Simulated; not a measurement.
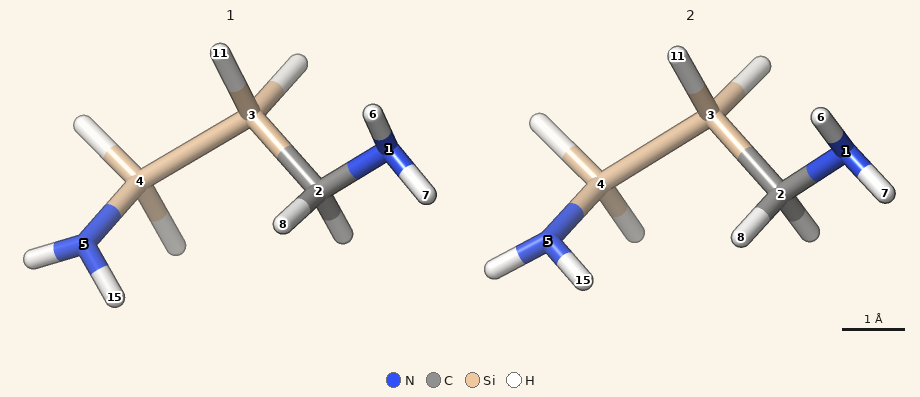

Two geometries of CH10N2Si2, drawn at one scale. One is the start of a relaxation, the other its converged end. Style: stick. Shown at a tilt.

All numbers below come from RKS PBE-D4/def2-SVP. (no spin polarisation; force threshold 0.02 eV/Å; at most 50 steps)

Which of the two is the end point?

Answer. Structure 2 is the relaxed one. The run was meant to prepare an end point of a later path (hydrogen shift) calculation, from a guessed geometry; whether the relaxed structure still is that end point isn't judged here. An H atom moves most after the best rigid fit: 0.54 Å. Largest moves by element: H 0.54 Å, Si 0.17 Å, N 0.15 Å, C 0.05 Å. Among the contacts that change: C–Si 1.841 → 1.914 Å, N–Si 1.694 → 1.758 Å, H–Si 1.444 → 1.507 Å, H–Si 1.580 → 1.520 Å. Among the angles between lasting bonds that change: N–Si–H 101.4° → 116.4°, Si–N–H 108.2° → 117.6°, Si–Si–N 115.8° → 107.0°. The energy falls by 62.0 kJ/mol in 9 geometry steps. Largest force component: 2.4 eV/Å at the start, 0.019 eV/Å at the end.

Timing: the PBE-D4/def2-SVP relaxation behind this (15 atoms in its input) took 26 s of wall time on 2 threads of AMD EPYC 7R43 (Zen 3), with a peak memory of 0.19 GiB. The host was shared, so the time is rough. The program was a development build.
